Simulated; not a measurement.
# Scatterers in a linear Hf chain, part 2 of 5

Which defect blocks the current most, and in which spin?

DFT PBE, plane waves, PAW; relaxation of a chain's period (the session's first sound run).

So far, absolute moment (μB): step 2 (relaxing the period) 0.169.

### 3. Bands of the perfect wire

This step: DFT PBE, plane waves, PAW; channels and complex bands of a perfect chain.

At the relaxed period the Bloch states of the perfect chain are found at each energy: those that move forward count the open channels, and those that decay describe how a disturbance dies away inside the wire itself. An energy step of 0.035 eV is under the 0.039 eV that the program asks for its thermal average at 300 K.

input.yaml reads:

```yaml
crystal:
  lattice:
    - [7.5, 0.0, 0.0]
    - [0.0, 7.5, 0.0]
    - [0.0, 0.0, 2.6002425028]
  atoms:
    - { symbol: Hf, position: [0.5, 0.5, 0.0], spin: 0.17 }
magnetization:
  spin_polarized: true
kpoints:
  mp_grid: { grid: [1, 1, 31] }
scf:
  occupations: { method: fermi_dirac, width: 0.05 }
hamiltonian:
  xc: pbe
output:
  transmission:
    e_range: [-2, 2]
    de: 0.035
    kmesh: [1, 1]
    reduced_basis: true
    leads: [[0, 0]]
```

On the command line:

```sh
> dft run input.yaml --threads 4 --pin off --max-ram 8192MiB --backend cpu --events-out ev --progress --plain --runs-dir out
```

Numbers of over 12 decimals in the logs are rounded to 6 here.

Log:

```text
[...]
Crystal: 1 atoms, lattice volume = 146.264 Å³
Basis set: ecut = 420 eV, 2873 PW (Γ)
Bands: 18, of which v1, the nominal top of the filled ones, is band 13 counted from 1 (12 counted from 0)
Symmetry: 16 space group operations
[...]
k-points: 16 of 31
[...]
Starting moments: Σ|m| = 0.17 μB on 1 of 1 site
[...]
SCF iter   1: F=—  HF=-15717.083030 eV  |F-HF|=—  |Δ(HF+E_count)|=         —  Δρ=1.51e-2 (↑1.49e-2 ↓1.51e-2)  dr2=2.18e0  dr2_m=1.61e-3  M=0.071 μB ∫|m|=0.071 μB  β_m=0.30  ethr=3.10e-3  ⟨swp⟩=5.8  Hψ=2571  notcnv=0
[...]
SCF iter  13: F=-15717.178241 eV  HF=-15717.178241 eV  |F-HF|=2.18e-11  |Δ(HF+E_count)|=  8.40e-10  Δρ=1.61e-7 (↑1.44e-7 ↓1.61e-7)  dr2=4.49e-11  dr2_m=1.84e-11  M=0.215 μB ∫|m|=0.215 μB  ethr=2.28e-12  ⟨swp⟩=2.8  Hψ=1923  notcnv=0
SCF 1 converged in 13 iterations: F = -15717.178241 eV  dr2 = 4.49e-11
[...]
the search or the solves at the SCF's close seem to have found levels that the self-consistency loop had missed (the run counts 1). By its estimate they hold under 1e-12 electrons; where the run keeps them, the occupations were computed again with them
transmission: 8 of 48 steps passed
transmission: 12 of 48 steps passed
[...]
transmission: 48 of 48 steps passed
SCF converged after 13 iterations
Magnetization: 0.2151 μB (13.1075 up, 12.8925 down)
Absolute magnetization: 0.2161 μB (∫|ρ↑−ρ↓|, with the PAW one-centre terms)
[...]
Per-site moments (μB) at R_I (Å): [(0.076387, 1.072600032405)]
Free energy (F): -15717.178241 eV
[...]
Internal energy: -15717.156992 eV  (E = F + TS)
E sigma→0 (E₀):  -15717.167617 eV
Entropy (-TS):   -0.021249 eV (-21.249 meV/atom)
Fermi energy:    0.353823 eV
[...]
--- Band table (eV; the first three rows and the last of 32) ---
  k-point 0 ↑: bands = [... 9 lower, -12.1562, -11.9464, -3.5720, -0.7210, 0.2671, 0.4974, 1.4653, 1.4653, ... 1 higher]
  k-point 1 ↑: bands = [... 9 lower, -12.1549, -11.9497, -3.5144, -0.6790, 0.2838, 0.5136, 1.4603, 1.4603, ... 1 higher]
  k-point 2 ↑: bands = [... 9 lower, -12.1510, -11.9593, -3.3461, -0.5508, 0.3339, 0.5619, 1.4415, 1.4415, ... 1 higher]
  k-point 15 ↓: bands = [... 9 lower, -11.9997, -11.9997, -1.0035, -1.0035, 2.0063, 2.6561, 2.6995, 3.9509, ... 1 higher]
--- Transmission ---
  basis      : 497 plane waves across, 4 finite elements along
  points     : 1, standing for a mesh of 1 x 1
  filling    : by the input's occupations and mesh, since the crystals that have channels conduct as metals do. If one of these is a semiconductor, that mesh has misplaced its level
  energies   : 115 from -2.000000 to 1.990000 eV about the Fermi level, 0.035000 eV apart; the leads are filled to 0.000000 eV, and channels, transmission and decay are at -0.005000 eV
  crystal 0  : Hf1, at the sites [0, 0], period 2.6002 Å: whole cells are its period
    offset         : up to 0.0000 Å between an atom of the period and one for which it stands
    filled         : 11.8 meV over the level at which it is neutral
    channels       : 5.000000e0 up, 4.000000e0 down
    conductance    : 6.1811e14 S/m² at 300 K; may be off by some 0.0 % by where its bands' edges are placed, 0.2 % from the distance to neutral
```

It took 29 s on 4 threads of Arm Neoverse V1, shared host; peak memory 0.55 GiB; 1.7 min of CPU time.

The column dr2 measures how far the density is from self-consistency, as an energy; F and HF (Harris–Foulkes) agree once it is small.

This step gave:

| Quantity | Value |
| --- | --- |
| energy at zero smearing | -15717.1676 eV |
| total moment | 0.2151 μB |
| absolute moment | 0.2161 μB |
| channels at the energy nearest the Fermi level, spin up | 5 |
| channels at the energy nearest the Fermi level, spin down | 4 |
| conductance of the lead as this run defines it | 4.487 G₀ |
| band gap | 0 eV |

Table of open channels of the lead by energy, zero at the Fermi level:

```csv
energy (eV),spin up,spin down
-2.000,1,1
-1.790,1,1
-1.615,1,1
-1.405,3,1
-1.195,3,3
-0.985,4,3
-0.810,4,4
-0.600,4,4
-0.390,4,4
-0.215,4,4
-0.005,5,4
0.205,6,5
0.415,6,6
0.590,6,6
0.800,6,6
1.010,6,6
1.185,4,6
1.395,4,4
1.605,3,4
1.815,3,3
```

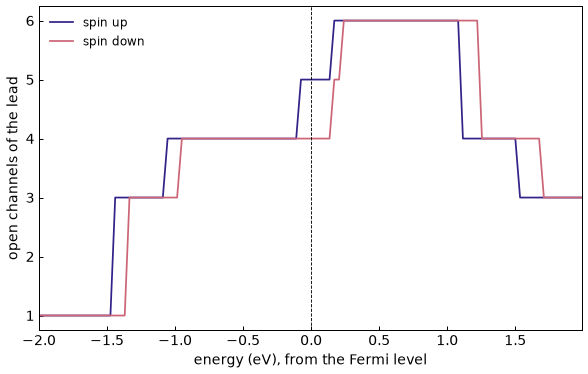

Open channels of the lead, plotted against energy.

Spin up; the slowest values at each energy, most degenerate partners merged, listed up to 1.5 1/Å. Im kz of the slowest decaying states against energy, zero at the Fermi level:

```csv
energy (eV),decay 1 (Å⁻¹),decay 2 (Å⁻¹),decay 3 (Å⁻¹),decay 4 (Å⁻¹)
-2.000,0.320,0.386,0.792,0.846
-1.510,0.110,0.257,0.690,0.750
-0.985,0.555,0.628,0.932,1.05
-0.495,0.379,0.479,0.851,0.990
-0.005,0.235,0.758,0.922,1.14
0.485,0.641,0.848,1.08,1.22
1.010,0.431,0.761,1.01,1.16
1.500,0.342,0.669,0.934,1.10
```

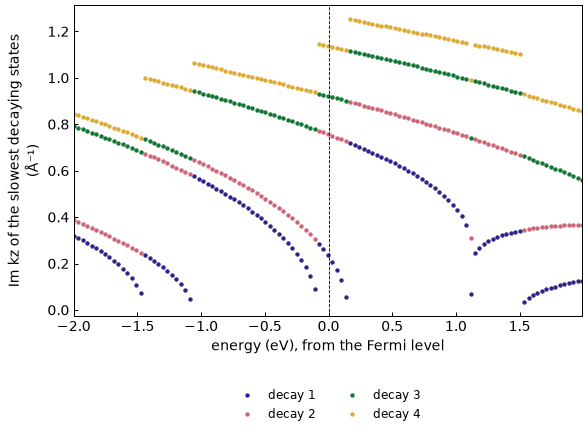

Im kz of the slowest decaying states against energy.

Spin down; the slowest values at each energy, most degenerate partners merged, listed up to 1.5 1/Å. The Im kz of the slowest decaying states by energy, zero at the Fermi level:

```csv
energy (eV),decay 1 (Å⁻¹),decay 2 (Å⁻¹),decay 3 (Å⁻¹),decay 4 (Å⁻¹)
-2.000,0.341,0.415,0.832,0.856
-1.510,0.165,0.293,0.737,0.763
-0.985,0.0536,0.616,0.643,0.949
-0.495,0.469,0.500,0.870,0.997
-0.005,0.228,0.280,0.780,0.930
0.485,0.671,0.857,1.09,1.23
1.010,0.498,0.770,1.02,1.17
1.500,0.324,0.679,0.949,1.11
```

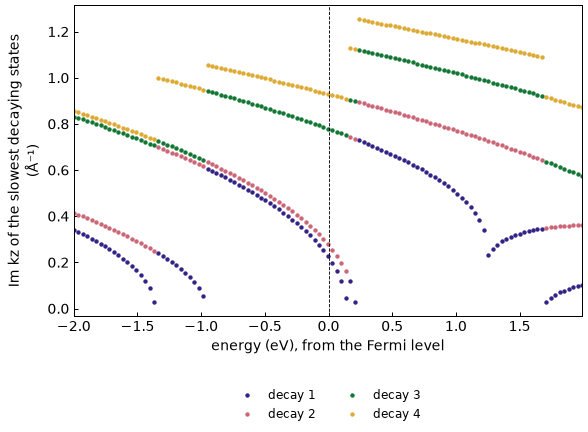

Im kz of the slowest decaying states against energy.

By hand: the program gives 6.1811 × 10^14 S/m² over the cell's cross-section of 56.25 Å² = 5.625 × 10^-19 m², so one cell conducts 3.477 × 10^-4 S. Divided by G0 = 2e²/h = 7.748 × 10^-5 S this is 4.49 G0, a resistance of 2.88 kΩ.

At the computed energy nearest the Fermi level there are 5 spin-up and 4 spin-down channels, and the thermal average gives 4.49 G₀.

### 4. Relaxing the junction, 13 atoms, defect C set into the chain

This step: DFT PBE, plane waves, PAW; relaxation of a junction in a chain, ends held.

System of this step: linear Hf chain, C set into the chain. The cell holds 13 atoms: 12 Hf and 1 C. Its edges and angles: a = 7.500 Å, b = 7.500 Å, c = 32.717 Å, α = 90.0°, β = 90.0°, γ = 90.0°. Regions: held atoms, 7 atoms (7 Hf); free atoms, 6 atoms (5 Hf and 1 C). Vacuum lies along a and b. The structure's axis is c.

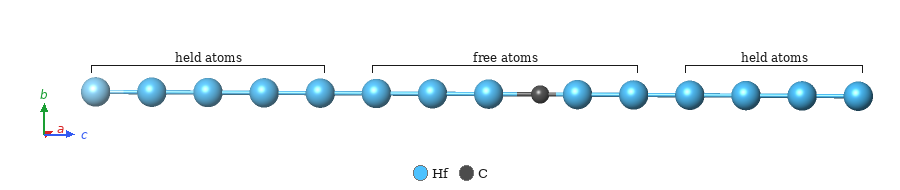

The cell of this step (hafnium blue, carbon dark grey). Some periodic images of atoms are drawn too.

6 atoms at the defect are free to relax, while 7 stay where the perfect chain has them, so that the ends still repeat as a lead.

input.yaml reads:

```yaml
crystal:
  lattice:
    - [7.5, 0.0, 0.0]
    - [0.0, 7.5, 0.0]
    - [0.0, 0.0, 32.7169100335]
  atoms:
    - { symbol: Hf, position: [0.5, 0.5, 0.0], spin: 0.17 }
    - { symbol: Hf, position: [0.5, 0.5, 0.07947702], spin: 0.17 }
    - { symbol: Hf, position: [0.5, 0.5, 0.158954039], spin: 0.17 }
    - { symbol: Hf, position: [0.5, 0.5, 0.238431059], spin: 0.17 }
    - { symbol: Hf, position: [0.5, 0.5, 0.317908079], spin: 0.17 }
    - { symbol: Hf, position: [0.5, 0.5, 0.397385098], spin: 0.17 }
    - { symbol: Hf, position: [0.5, 0.5, 0.476862118], spin: 0.17 }
    - { symbol: Hf, position: [0.5, 0.5, 0.602614902], spin: 0.17 }
    - { symbol: Hf, position: [0.5, 0.5, 0.682091921], spin: 0.17 }
    - { symbol: Hf, position: [0.5, 0.5, 0.761568941], spin: 0.17 }
    - { symbol: Hf, position: [0.5, 0.5, 0.841045961], spin: 0.17 }
    - { symbol: Hf, position: [0.5, 0.5, 0.92052298], spin: 0.17 }
    - { symbol: C, position: [0.5, 0.5, 0.549744918] }
magnetization:
  spin_polarized: true
kpoints:
  mp_grid: { grid: [1, 1, 2] }
scf:
  occupations: { method: fermi_dirac, width: 0.05 }
hamiltonian:
  xc: pbe
relax:
  constraints: [{ sites: [0, 1, 2, 3, 9, 10, 11] }]
  f_tol: 0.03
  max_steps: 40
```

Log:

```text
[...]
Crystal: 13 atoms, lattice volume = 1840.326 Å³
Basis set: ecut = 420 eV, 35973 PW (Γ), exchange–correlation on 108×108×450 points (8 copies of the dense FFT grid, shifted against one another)
Bands: 191, of which v1, the nominal top of the filled ones, is band 158 counted from 1 (157 counted from 0)
Symmetry: 8 space group operations
[...]
k-points: 2
[...]
Starting moments: Σ|m| = 2.04 μB on 12 of 13 sites
[...]
SCF iter   1: F=—  HF=-188859.820093 eV  |F-HF|=—  |Δ(HF+E_count)|=         —  Δρ=1.98e-2 (↑1.98e-2 ↓1.97e-2)  dr2=5.87e1  dr2_m=1.33e-2  M=1.189 μB ∫|m|=1.197 μB  β_m=0.30  ethr=3.10e-3  ⟨swp⟩=7.0  Hψ=3039  notcnv=0
[...]
SCF iter  49: F=-188854.567086 eV  HF=-188854.567089 eV  |F-HF|=3.60e-6  |Δ(HF+E_count)|=   2.28e-6  Δρ=3.31e-6 (↑1.56e-6 ↓3.31e-6)  dr2=3.87e-6  dr2_m=6.40e-8  M=-0.224 μB ∫|m|=4.436 μB  ethr=1.13e-9  ⟨swp⟩=4.0  Hψ=2448  notcnv=0
[...]
SCF 1 converged in 49 iterations: F = -188854.567086 eV  dr2 = 3.87e-6
[...]
relax step   1: F+E_penalty+E_count = -188854.56708569 eV  Δ(F+E_penalty+E_count) = +0.000e0 eV  max|allowed force component| = 7.972e0 eV/Å  Δτ_max = 0.0000 Å  (49 SCF iters, dr2 threshold 2.25e-5 eV, accepted)
[...]
Starting moments: Σ|m| = 2.04 μB on 12 of 13 sites; this step starts from the density that it was given
[...]
SCF iter  24: F=-188855.692872 eV  HF=-188855.692877 eV  |F-HF|=4.66e-6  |Δ(HF+E_count)|=   1.99e-6  Δρ=3.34e-6 (↑2.61e-6 ↓3.34e-6)  dr2=5.05e-6  dr2_m=7.46e-8  M=-1.233 μB ∫|m|=3.693 μB  ethr=2.90e-9  ⟨swp⟩=1.2  Hψ=2201  notcnv=0
the starting moments were not kept: 6 of 12 ended reversed and 3 kept their direction, counting a site from 0.1 of the cell's largest site moment. The largest reversed, site 10 (counted from 0, in the order of the report's site_moments_mub), started with +0.17 μB and closes at -1.8e-1 μB in its sphere.
SCF 2 converged in 24 iterations: F = -188855.692872 eV  dr2 = 5.05e-6
[...]
relax step   2: F+E_penalty+E_count = -188855.69287229 eV  Δ(F+E_penalty+E_count) = -1.126e0 eV  max|allowed force component| = 3.543e0 eV/Å  Δτ_max = 0.1946 Å  (24 SCF iters, dr2 threshold 1.00e-4 eV, accepted)
[...]
SCF iter  14: F=-188855.883158 eV  HF=-188855.883161 eV  |F-HF|=2.90e-6  |Δ(HF+E_count)|=   1.01e-5  Δρ=3.39e-6 (↑2.28e-6 ↓3.39e-6)  dr2=3.38e-6  dr2_m=7.10e-8  M=-1.481 μB ∫|m|=3.265 μB  ethr=2.68e-9  ⟨swp⟩=2.0  Hψ=2777  notcnv=0
[...]
SCF 3 converged in 14 iterations: F = -188855.883158 eV  dr2 = 3.38e-6
[...]
relax step   3: F+E_penalty+E_count = -188855.88315829 eV  Δ(F+E_penalty+E_count) = -1.903e-1 eV  max|allowed force component| = 6.264e-1 eV/Å  Δτ_max = 0.1934 Å  (14 SCF iters, dr2 threshold 1.00e-4 eV, accepted)
[...]
relax step   4: F+E_penalty+E_count = -188855.89511404 eV  Δ(F+E_penalty+E_count) = -1.196e-2 eV  max|allowed force component| = 1.811e-1 eV/Å  Δτ_max = 0.0336 Å  (11 SCF iters, dr2 threshold 2.45e-5 eV, accepted)
[...]
relax step   5: F+E_penalty+E_count = -188855.89667088 eV  Δ(F+E_penalty+E_count) = -1.557e-3 eV  max|allowed force component| = 3.119e-2 eV/Å  Δτ_max = 0.0147 Å  (12 SCF iters, dr2 threshold 2.05e-6 eV, accepted)
SCF iter   1: F=—  HF=-188855.898348 eV  |F-HF|=—  |Δ(HF+E_count)|=         —  Δρ=1.42e-4 (↑1.42e-4 ↓1.25e-4)  dr2=1.56e-3  dr2_m=9.23e-6  M=-1.521 μB ∫|m|=3.314 μB  β_m=0.65  ethr=3.53e-6  ⟨swp⟩=2.0  Hψ=1049  notcnv=0
[...]
SCF iter  13: F=-188855.896930 eV  HF=-188855.896930 eV  |F-HF|=2.68e-9  |Δ(HF+E_count)|=   5.70e-9  Δρ=1.63e-7 (↑1.63e-7 ↓1.26e-7)  dr2=3.51e-9  dr2_m=2.47e-10  M=-1.525 μB ∫|m|=3.312 μB  ethr=4.16e-12  ⟨swp⟩=2.0  Hψ=2590  notcnv=0
[...]
SCF 6 converged in 13 iterations: F = -188855.896930 eV  dr2 = 3.51e-9
relax step   6: F+E_penalty+E_count = -188855.89692962 eV  Δ(F+E_penalty+E_count) = -2.587e-4 eV  max|allowed force component| = 1.759e-2 eV/Å  Δτ_max = 0.0048 Å  (13 SCF iters, accepted)
SCF converged after 13 iterations
Magnetization: -1.5250 μB (157.2375 up, 158.7625 down)
Absolute magnetization: 3.3352 μB (∫|ρ↑−ρ↓|, with the PAW one-centre terms)
[...]
Per-site moments (μB) at R_I (Å): [(-0.158126, 1.072600), (0.00547928, 1.072600), (-0.098129, 1.072600), (-0.00272725, 1.068615), (0.028238, 1.068615), (0.034749, 1.077649), (0.024379, 0.809616), (0.00323107, 0.795075), (-0.128148, 1.028741), (-0.031720, 1.028741), (-0.180586, 1.072600), (-0.047635, 1.072600), (-0.00328518, 0.795075)]
Free energy (F): -188855.896930 eV
[...]
Internal energy: -188855.660917 eV  (E = F + TS)
E sigma→0 (E₀):  -188855.778923 eV
Entropy (-TS):   -0.236013 eV (-18.155 meV/atom)
Fermi energy:    0.153161 eV
[...]
--- Forces (eV/Å), atoms counted from 1 ---
  atom   1  Hf     0.00000000     0.00000000     0.40336612
  atom   2  Hf    -0.00000000     0.00000000    -0.31595385
  atom   3  Hf     0.00000000     0.00000000     0.00928786
  atom   4  Hf     0.00000000     0.00000000     0.10106525
  atom   5  Hf     0.00000000     0.00000000     0.01413012
  atom   6  Hf    -0.00000000     0.00000000    -0.01758976
  atom   7  Hf     0.00000000     0.00000000    -0.00250101
  atom   8  Hf    -0.00000000     0.00000000     0.00575326
  atom   9  Hf     0.00000000     0.00000000     0.01202722
  atom  10  Hf    -0.00000000     0.00000000    -0.44723953
  atom  11  Hf     0.00000000     0.00000000     0.60160495
  atom  12  Hf    -0.00000000     0.00000000    -0.36618707
  atom  13  C      0.00000000     0.00000000     0.00222446
  max |Σ_I F_I| component: 1.20e-5 eV/Å
--- Relaxed structure (6 steps of the walk, 6 accepted, 0 SCFs on fresh bases) ---
  F+E_penalty+E_count = -188855.89692962 eV   max|allowed force component| = 1.759e-2 eV/Å
  atoms:
    - { symbol: Hf, position: [0.5, 0.5, 0.0] }
    - { symbol: Hf, position: [0.5, 0.5, 0.079477] }
    - { symbol: Hf, position: [0.5, 0.5, 0.158954] }
    - { symbol: Hf, position: [0.5, 0.5, 0.238431] }
    - { symbol: Hf, position: [0.5, 0.5, 0.317613] }
    - { symbol: Hf, position: [0.5, 0.5, 0.397464] }
    - { symbol: Hf, position: [0.5, 0.5, 0.478307] }
    - { symbol: Hf, position: [0.5, 0.5, 0.597210] }
    - { symbol: Hf, position: [0.5, 0.5, 0.685342] }
    - { symbol: Hf, position: [0.5, 0.5, 0.761569] }
    - { symbol: Hf, position: [0.5, 0.5, 0.841046] }
    - { symbol: Hf, position: [0.5, 0.5, 0.92052298] }
    - { symbol: C, position: [0.5, 0.5, 0.538297] }
```

Elapsed: 9.5 min, on 4 threads; peak memory 5 GiB; 37 min of CPU time.

Step by step:

```csv
step,energy less that of the first step (eV),largest force component (eV/Å)
1,0.0000,7.9716
2,-1.1258,3.5433
3,-1.3161,0.6264
4,-1.3280,0.1811
5,-1.3296,0.0312
6,-1.3298,0.0176
```

Forces are held to the 8 operations that the run works with; a distortion that breaks them can't arise in this run.

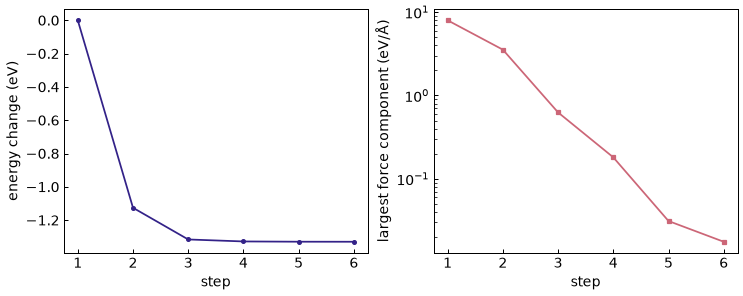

Energy and largest force along the relaxation.

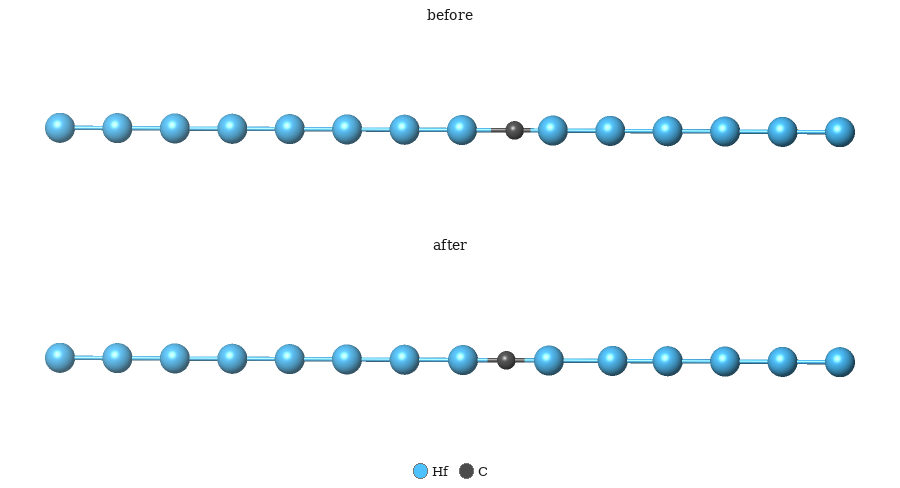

The structure before and after the relaxation, drawn at the same scale.

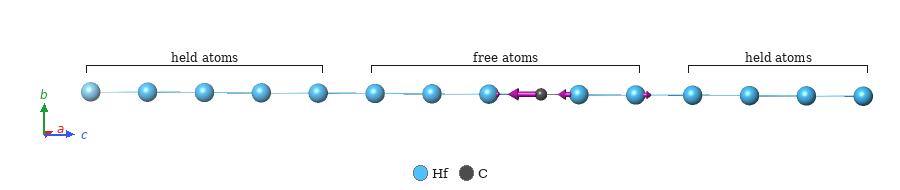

Displacements in the relaxation, exaggerated; the longest in the cell stands for 0.37 Å. Some periodic images of atoms are drawn too.

The atoms that moved most (Å):

| atom | dx | dy | dz | length |
| --- | --- | --- | --- | --- |
| C13 | 0.000 | 0.000 | -0.375 | 0.375 |
| Hf8 | 0.000 | 0.000 | -0.177 | 0.177 |
| Hf9 | 0.000 | 0.000 | 0.106 | 0.106 |
| Hf7 | 0.000 | 0.000 | 0.047 | 0.047 |
| Hf5 | 0.000 | 0.000 | -0.010 | 0.010 |

Numbers from this step:

```yaml
energy_at_zero_smearing: -188855.7789 eV
total_moment: -1.525 μB
absolute_moment: 3.335 μB
```

Site moment by atom:

```
atom  site moment (μB)
 Hf1            -0.158
 Hf2             0.005
 Hf3            -0.098
 Hf4            -0.003
 Hf5             0.028
 Hf6             0.035
 Hf7             0.024
 Hf8             0.003
 Hf9            -0.128
Hf10            -0.032
Hf11            -0.181
Hf12            -0.048
 C13            -0.003
```

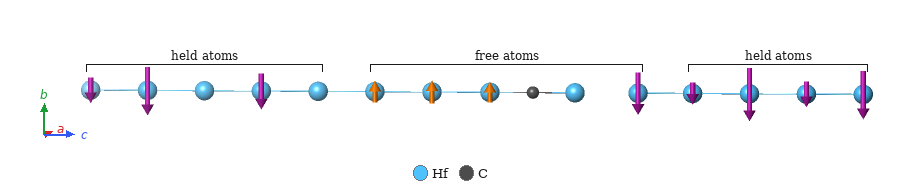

Site moment as arrows, the longest 0.181 μB. Up and down stand for the sign. Arrows give size and sign along the axis of quantisation, drawn up and down the page. Each arrow also spans its atom, so small moments look longer than they are. The two directions have two colours. Some periodic images of atoms are drawn too.

The largest force component on a free atom ends at 0.018 eV/Å, under the limit of 0.03. C ends nearest to Hf at 1.93 Å and Hf at 1.96 Å.

[end of part 2 of 5]

[Logs are printed without paths, hosts, clocks, repeated set-up lines and the standing remarks that a program may print on its own settings, such as how far it seeks lower states.]

[Hosts, paths, dates, database ids (printed as entryN), source tags and the programs' standing remarks are cut or masked in the printed files.]
